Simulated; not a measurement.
## Geometry relaxation, with input and output: C4H4Si

The run: geometry relaxation of C4H4Si, SMILES C#C[SiH2]C#C. Method and program: HF/STO-3G, RHF.

The geometry comes from this level: PBE0-D4/def2-TZVP. Figures and captions count atoms from 1; the log counts them from 0 in places.

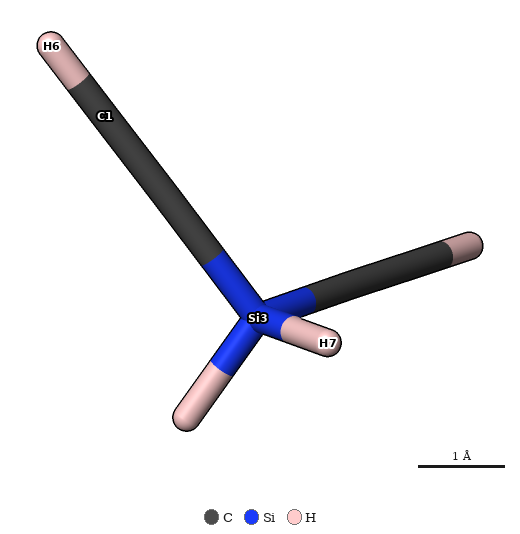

*The input geometry (stick view, seen at a tilt; atoms are numbered from 1 in the order of the input).*

Bond lengths as drawn: C–C 1.21 Å, C–H 1.07 Å, C–Si 1.82 Å and H–Si 1.48 Å.

### The input
```yaml
crystal:
  periodic: [false, false, false]
  atoms:
    - symbol: C
      position_ang: [1.986100, -0.068000, 1.693000]
    - symbol: C
      position_ang: [1.245000, -0.318200, 0.775800]
    - symbol: Si
      position_ang: [0.139500, -0.713800, -0.616400]
    - symbol: C
      position_ang: [-1.252900, 0.459600, -0.648400]
    - symbol: C
      position_ang: [-2.180600, 1.228700, -0.681700]
    - symbol: H
      position_ang: [2.639600, 0.155600, 2.505100]
    - symbol: H
      position_ang: [0.896100, -0.611400, -1.885800]
    - symbol: H
      position_ang: [-0.384600, -2.089300, -0.450100]
    - symbol: H
      position_ang: [-2.999800, 1.910300, -0.708600]
basis:
  gaussian:
    orbitals: STO-3G
hamiltonian:
  xc: hf
output: {orbitals: {seedname: orbitals}}
relax:
  f_tol: 0.002
```

Machine: 1 thread of Intel Xeon (Granite Rapids), 32 GiB of memory available, shared host.

Launch command:
```bash
dft run input.yaml --threads 1 --pin off --max-ram 3480MiB --events-out events.jsonl --progress --plain --runs-dir runs
```

### What the program printed
```
The last accepted step is kept in runs//last_step.txt (removed where the run ends without a failure and the disk answers)
Functional definition: HF
  name "HF"
  exchange = exact_x
  correlation = 0
460 factors; integrals over basis functions are off by at most 1.1e-5 eV
mean field evaluation 1: about -11901.1123 eV, gradient 1.7e1 eV
mean field evaluation 2: about -11901.0880 eV, gradient 1.7e1 eV
mean field evaluation 4: about -11902.2292 eV, gradient 2.6e0 eV
mean field evaluation 8: about -11902.2459 eV, gradient 9.7e-3 eV
mean field -11902.24588455 eV, -437.3994686254 hartree, gradient 2.7e-5 eV, S^2 0.000000; 0 other end points of the search recorded, 0 dependent functions left out
the calculation of the forces begins
reference -11902.24588455 eV, -437.3994686254 hartree; 21, 21 occupied and 12, 12 virtual orbitals, 460 factors
relax step   1: F+E_penalty+E_count = -11902.24588455 eV  Δ(F+E_penalty+E_count) = +0.000e0 eV  max|allowed force component| = 3.542e0 eV/Å  Δτ_max = 0.0000 Å  (30 SCF iters, accepted)
these checks for a lower state are left out or cut short: starts, cluster_reference, orbital_swaps, neighbouring_geometries, increment
460 factors; integrals over basis functions are off by at most 1.2e-5 eV
mean field -11902.46280543 eV, -437.4074403205 hartree, gradient 4.0e-5 eV, S^2 0.000000; 0 other end points of the search recorded, 0 dependent functions left out
the calculation of the forces begins
reference -11902.46280543 eV, -437.4074403205 hartree; 21, 21 occupied and 12, 12 virtual orbitals, 460 factors
relax step   2: F+E_penalty+E_count = -11902.46280543 eV  Δ(F+E_penalty+E_count) = -2.169e-1 eV  max|allowed force component| = 1.562e0 eV/Å  Δτ_max = 0.0679 Å  (22 SCF iters, accepted)
these checks for a lower state are left out or cut short: starts, cluster_reference, orbital_swaps, neighbouring_geometries, increment
460 factors; integrals over basis functions are off by at most 1.2e-5 eV
mean field evaluation 16: about -11902.5215 eV, gradient 6.3e-1 eV
mean field -11902.48725318 eV, -437.4083387586 hartree, gradient 4.7e-5 eV, S^2 0.000000; 0 other end points of the search recorded, 0 dependent functions left out
the calculation of the forces begins
reference -11902.48725318 eV, -437.4083387586 hartree; 21, 21 occupied and 12, 12 virtual orbitals, 460 factors
relax step   3: F+E_penalty+E_count = -11902.48725318 eV  Δ(F+E_penalty+E_count) = -2.445e-2 eV  max|allowed force component| = 5.869e-2 eV/Å  Δτ_max = 0.0086 Å  (23 SCF iters, accepted)
these checks for a lower state are left out or cut short: starts, cluster_reference, orbital_swaps, neighbouring_geometries, increment
460 factors; integrals over basis functions are off by at most 1.2e-5 eV
mean field -11902.48730713 eV, -437.4083407414 hartree, gradient 4.6e-5 eV, S^2 0.000000; 0 other end points of the search recorded, 0 dependent functions left out
the calculation of the forces begins
reference -11902.48730713 eV, -437.4083407414 hartree; 21, 21 occupied and 12, 12 virtual orbitals, 460 factors
relax step   4: F+E_penalty+E_count = -11902.48730713 eV  Δ(F+E_penalty+E_count) = -5.395e-5 eV  max|allowed force component| = 1.088e-2 eV/Å  Δτ_max = 0.0010 Å  (25 SCF iters, accepted)
these checks for a lower state are left out or cut short: starts, cluster_reference, orbital_swaps, neighbouring_geometries, increment
460 factors; integrals over basis functions are off by at most 1.2e-5 eV
mean field -11902.48734007 eV, -437.4083419517 hartree, gradient 4.6e-5 eV, S^2 0.000000; 0 other end points of the search recorded, 0 dependent functions left out
the calculation of the forces begins
reference -11902.48734007 eV, -437.4083419517 hartree; 21, 21 occupied and 12, 12 virtual orbitals, 460 factors
relax step   5: F+E_penalty+E_count = -11902.48734007 eV  Δ(F+E_penalty+E_count) = -3.293e-5 eV  max|allowed force component| = 1.875e-3 eV/Å  Δτ_max = 0.0030 Å  (24 SCF iters, accepted)
these checks for a lower state are left out or cut short: starts, cluster_reference, orbital_swaps, neighbouring_geometries, increment
460 factors; integrals over basis functions are off by at most 1.2e-5 eV
mean field evaluation 32: about -11902.5225 eV, gradient 8.8e-5 eV
mean field -11902.48734231 eV, -437.4083420342 hartree, gradient 4.6e-5 eV, S^2 0.000000; 0 other end points of the search recorded, 0 dependent functions left out
the calculation of the forces begins
reference -11902.48734231 eV, -437.4083420342 hartree; 21, 21 occupied and 12, 12 virtual orbitals, 460 factors
relax step   6: F+E_penalty+E_count = -11902.48734231 eV  Δ(F+E_penalty+E_count) = -2.244e-6 eV  max|allowed force component| = 4.648e-3 eV/Å  Δτ_max = 0.0034 Å  (25 SCF iters, accepted)
these checks for a lower state are left out or cut short: starts, cluster_reference, orbital_swaps, neighbouring_geometries, increment
460 factors; integrals over basis functions are off by at most 1.2e-5 eV
mean field -11902.48734456 eV, -437.4083421168 hartree, gradient 4.6e-5 eV, S^2 0.000000; 0 other end points of the search recorded, 0 dependent functions left out
the calculation of the forces begins
reference -11902.48734456 eV, -437.4083421168 hartree; 21, 21 occupied and 12, 12 virtual orbitals, 460 factors
relax step   7: F+E_penalty+E_count = -11902.48734456 eV  Δ(F+E_penalty+E_count) = -2.248e-6 eV  max|allowed force component| = 3.118e-4 eV/Å  Δτ_max = 0.0004 Å  (25 SCF iters, accepted)
```

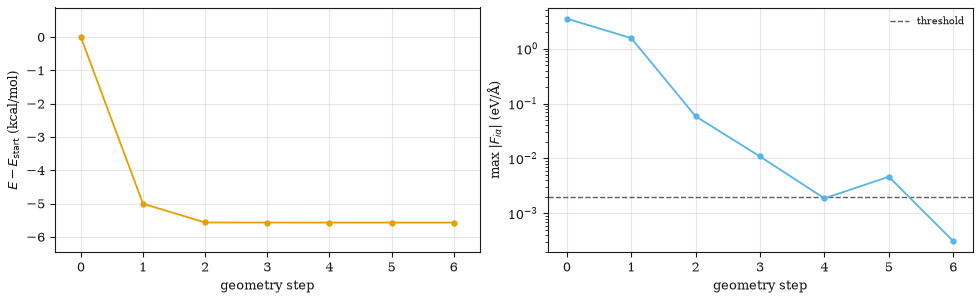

*Progress of the relaxation, step by step (the first geometry is step 0 here and step 1 in the log).*

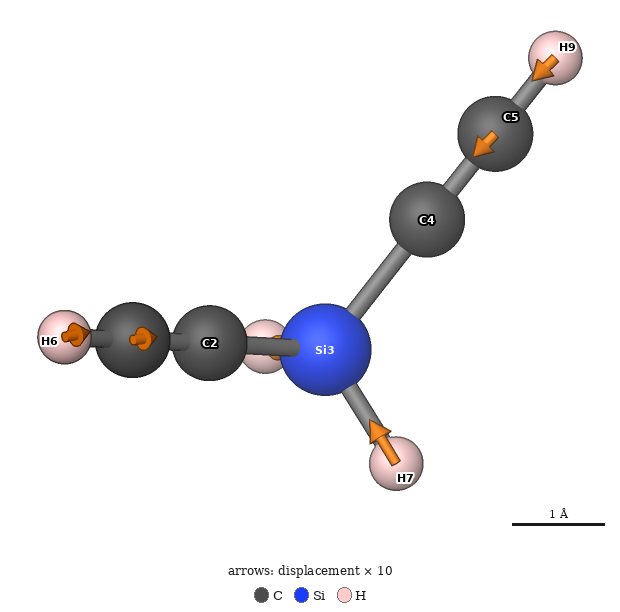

*The starting structure with the displacements as orange arrows, magnified 10 times (ball-and-stick view, seen at a tilt). The two geometries are laid on each other by the best rigid fit.*

The energy falls by 5.57 kcal/mol in 6 geometry steps. Largest force component: 3.5 eV/Å at the start, 0.00031 eV/Å at the end. The largest moves after the best rigid fit, 0.058 Å, are those of H7 and H8. Largest moves by element: H 0.058 Å, C 0.037 Å, Si 0.001 Å. Among the contacts that change: Si3–H7 1.481 → 1.424 Å, C1–C2 1.205 → 1.174 Å, C2–Si3 1.821 → 1.816 Å. (Atoms are counted from 1 in the order of the input.)

```
460 factors; integrals over basis functions are off by at most 1.2e-5 eV
mean field -11902.48734456 eV, -437.4083421168 hartree, gradient 4.6e-5 eV, S^2 0.000000; 1 other end points of the search recorded, 0 dependent functions left out
the calculation of the forces begins
reference -11902.48734456 eV, -437.4083421168 hartree; 21, 21 occupied and 12, 12 virtual orbitals, 460 factors
Total energy: -11902.48734456 eV, -437.4083421168 hartree
Atom 0 at     1.960102    -0.071331     1.666620 Å, force    -0.000220     0.000139    -0.000076 eV/Å
Atom 1 at     1.242588    -0.319881     0.771777 Å, force    -0.000158    -0.000050    -0.000163 eV/Å
Atom 2 at     0.139263    -0.713139    -0.615602 Å, force     0.000008    -0.000000    -0.000016 eV/Å
Atom 3 at    -1.249691     0.455838    -0.648765 Å, force     0.000186    -0.000138     0.000012 eV/Å
Atom 4 at    -2.150167     1.207994    -0.676150 Å, force     0.000196    -0.000013     0.000187 eV/Å
Atom 5 at     2.611949     0.154315     2.479401 Å, force     0.000307    -0.000083     0.000192 eV/Å
Atom 6 at     0.865678    -0.615249    -1.836618 Å, force     0.000021     0.000033    -0.000006 eV/Å
Atom 7 at    -0.363152    -2.036181    -0.456608 Å, force    -0.000028    -0.000002     0.000036 eV/Å
Atom 8 at    -2.968170     1.891134    -0.701155 Å, force    -0.000312     0.000114    -0.000167 eV/Å
Dipole moment:     0.009866    -0.053967    -0.046780 e Å
```

### Trajectory as extended XYZ (Å, eV, eV/Å), 7 frames, from step=1 to step=7
```
9
Properties=species:S:1:pos:R:3:forces:R:3 step=1 energy=-11902.24589
C     1.9861   -0.0680    1.6930   -2.8271  -0.9365  -3.4790
C     1.2450   -0.3182    0.7758    2.6946   0.8700   3.2944
Si    0.1395   -0.7138   -0.6164    0.2037  -1.1175  -0.9655
C    -1.2529    0.4596   -0.6484   -3.3650   2.7596  -0.1541
C    -2.1806    1.2287   -0.6817    3.5415  -2.9211   0.1420
H     2.6396    0.1556    2.5051    0.0287   0.0062   0.0315
H     0.8961   -0.6114   -1.8858   -0.7900  -0.1155   1.3165
H    -0.3846   -2.0893   -0.4501    0.5511   1.4263  -0.1814
H    -2.9998    1.9103   -0.7086   -0.0376   0.0284  -0.0044
9
Properties=species:S:1:pos:R:3:forces:R:3 step=2 energy=-11902.46280
C     1.9598   -0.0769    1.6606    1.2399   0.4336   1.5514
C     1.2445   -0.3164    0.7775   -1.2246  -0.4116  -1.5157
Si    0.1380   -0.7063   -0.6097   -0.0194   0.1113   0.0956
C    -1.2532    0.4615   -0.6468    1.5350  -1.2741   0.0578
C    -2.1477    1.2016   -0.6806   -1.5617   1.3079  -0.0440
H     2.6153    0.1453    2.4729   -0.0424  -0.0209  -0.0595
H     0.8615   -0.6123   -1.8274    0.0745   0.0282  -0.1146
H    -0.3614   -2.0260   -0.4544   -0.0574  -0.1229   0.0326
H    -2.9685    1.8830   -0.7094    0.0560  -0.0515  -0.0037
9
Properties=species:S:1:pos:R:3:forces:R:3 step=3 energy=-11902.48725
C     1.9639   -0.0740    1.6671   -0.0519  -0.0017  -0.0467
C     1.2426   -0.3184    0.7736    0.0441  -0.0026   0.0350
Si    0.1390   -0.7114   -0.6141   -0.0040   0.0233   0.0201
C    -1.2503    0.4578   -0.6477   -0.0486   0.0248  -0.0157
C    -2.1533    1.2074   -0.6795    0.0587  -0.0352   0.0151
H     2.6173    0.1496    2.4791    0.0052  -0.0026   0.0018
H     0.8658   -0.6126   -1.8348   -0.0008  -0.0049  -0.0013
H    -0.3641   -2.0340   -0.4542    0.0020  -0.0017  -0.0044
H    -2.9724    1.8891   -0.7065   -0.0047   0.0005  -0.0039
9
Properties=species:S:1:pos:R:3:forces:R:3 step=4 energy=-11902.48731
C     1.9634   -0.0738    1.6670   -0.0104   0.0095   0.0016
C     1.2428   -0.3186    0.7735    0.0067  -0.0094  -0.0049
Si    0.1389   -0.7110   -0.6138   -0.0009   0.0055   0.0047
C    -1.2504    0.4577   -0.6479   -0.0038  -0.0073  -0.0094
C    -2.1529    1.2074   -0.6792    0.0077   0.0047   0.0109
H     2.6167    0.1500    2.4791    0.0026  -0.0029  -0.0009
H     0.8654   -0.6135   -1.8348    0.0003   0.0015   0.0001
H    -0.3636   -2.0340   -0.4550   -0.0006   0.0002   0.0013
H    -2.9719    1.8892   -0.7061   -0.0016  -0.0016  -0.0033
9
Properties=species:S:1:pos:R:3:forces:R:3 step=5 energy=-11902.48734
C     1.9616   -0.0724    1.6669   -0.0012   0.0005  -0.0005
C     1.2430   -0.3195    0.7725   -0.0002   0.0010   0.0007
Si    0.1391   -0.7120   -0.6146    0.0003  -0.0019  -0.0016
C    -1.2503    0.4565   -0.6486   -0.0001   0.0008   0.0009
C    -2.1514    1.2078   -0.6775    0.0012  -0.0002   0.0008
H     2.6145    0.1520    2.4792   -0.0002   0.0001  -0.0001
H     0.8655   -0.6142   -1.8356    0.0002   0.0001  -0.0003
H    -0.3634   -2.0350   -0.4556   -0.0001  -0.0004   0.0000
H    -2.9701    1.8902   -0.7038    0.0002   0.0000   0.0002
9
Properties=species:S:1:pos:R:3:forces:R:3 step=6 energy=-11902.48734
C     1.9598   -0.0711    1.6666    0.0042  -0.0001   0.0035
C     1.2423   -0.3196    0.7717   -0.0003  -0.0028  -0.0029
Si    0.1393   -0.7133   -0.6157   -0.0003   0.0019   0.0016
C    -1.2495    0.4559   -0.6485    0.0014  -0.0031  -0.0021
C    -2.1499    1.2081   -0.6758   -0.0046   0.0026  -0.0014
H     2.6119    0.1542    2.4793   -0.0011   0.0009   0.0000
H     0.8657   -0.6154   -1.8367    0.0000   0.0002   0.0001
H    -0.3631   -2.0363   -0.4567   -0.0001   0.0001   0.0002
H    -2.9681    1.8910   -0.7012    0.0009   0.0003   0.0011
9
Properties=species:S:1:pos:R:3:forces:R:3 step=7 energy=-11902.48734
C     1.9601   -0.0713    1.6666   -0.0002   0.0001  -0.0001
C     1.2426   -0.3199    0.7718   -0.0002  -0.0001  -0.0002
Si    0.1393   -0.7131   -0.6156    0.0000   0.0000   0.0000
C    -1.2497    0.4558   -0.6488    0.0002  -0.0001   0.0000
C    -2.1502    1.2080   -0.6762    0.0002   0.0000   0.0002
H     2.6119    0.1543    2.4794    0.0003  -0.0001   0.0002
H     0.8657   -0.6152   -1.8366    0.0000   0.0000   0.0000
H    -0.3632   -2.0362   -0.4566    0.0000   0.0000   0.0000
H    -2.9682    1.8911   -0.7012   -0.0003   0.0001  -0.0002
```

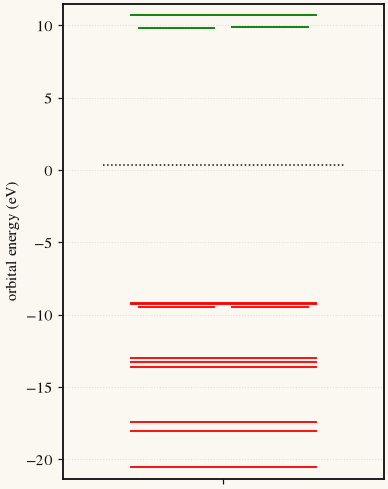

*Orbital energies near the frontier; the dotted line parts filled from empty levels, and levels within 0.02 eV of each other stand side by side.*

Highest filled −9.18 eV, lowest empty 9.86 eV, 19.04 eV apart.

### Results in brief

```json
{"quantity": "outcome", "value": "converged"}
{"quantity": "total energy", "value": "−437.408342 hartree"}
{"quantity": "basis functions", "value": "33"}
{"quantity": "largest force", "value": "0.000 eV/Å"}
{"quantity": "SCF solution under orbital rotations", "value": "stable"}
{"quantity": "HOMO", "value": "−9.18 eV"}
{"quantity": "LUMO", "value": "9.86 eV"}
{"quantity": "dipole moment", "value": "0.35 D"}
{"quantity": "wall time", "value": "3.3 s"}
{"quantity": "peak memory", "value": "0.1 GiB"}
```
